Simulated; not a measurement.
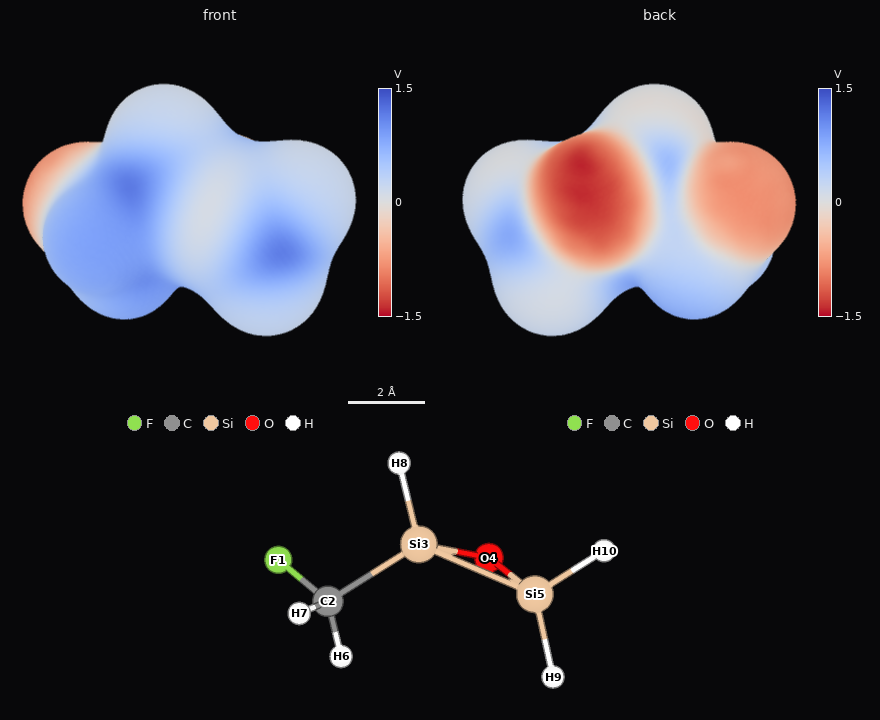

The picture shows: CH5FOSi2 (SMILES FC[SiH]1O[SiH2]1). The electrostatic potential painted on the density surface at 0.001 e/bohr³, seen from the front and from behind; red is negative and blue positive. The bare structure is drawn below in the same view.

The calculation used RKS BLYP/def2-SVP.

```yaml
atoms:
  - { symbol: F, position_ang: [-0.7822, -2.4027, -0.6487] }
  - { symbol: C, position_ang: [-0.3089, -1.4638, 0.2862] }
  - { symbol: Si, position_ang: [-0.4221, 0.2960, -0.4622] }
  - { symbol: O, position_ang: [0.9672, 0.7992, -1.3801] }
  - { symbol: Si, position_ang: [1.0329, 1.9548, -0.0735] }
  - { symbol: H, position_ang: [0.7447, -1.7052, 0.5513] }
  - { symbol: H, position_ang: [-0.9187, -1.5401, 1.2161] }
  - { symbol: H, position_ang: [-1.7226, 0.4448, -1.1900] }
  - { symbol: H, position_ang: [2.2598, 1.8369, 0.7811] }
  - { symbol: H, position_ang: [0.8387, 3.3773, -0.5044] }
```

Q: Which sites attract a positive test charge, and which a negative one?

A: A positive charge is drawn to the negative regions and a negative charge to the positive ones. The most negative region (about −1.4 V) lies over O4, the most positive (about +1.1 V) over Si3 and Si5. O4 is a likely acceptor of a hydrogen bond.

Cost: the BLYP/def2-SVP relaxation behind this (10 atoms in its input) took 38 s (wall time) on 2 threads of Arm Neoverse V1, with a peak memory of 0.19 GiB. Command: `dft run input.yaml --threads 2 --pin off --max-ram 3072MiB --backend cpu --events-out ev --progress --plain --runs-dir out`. The host was shared, so the time is rough. The program was a development build.
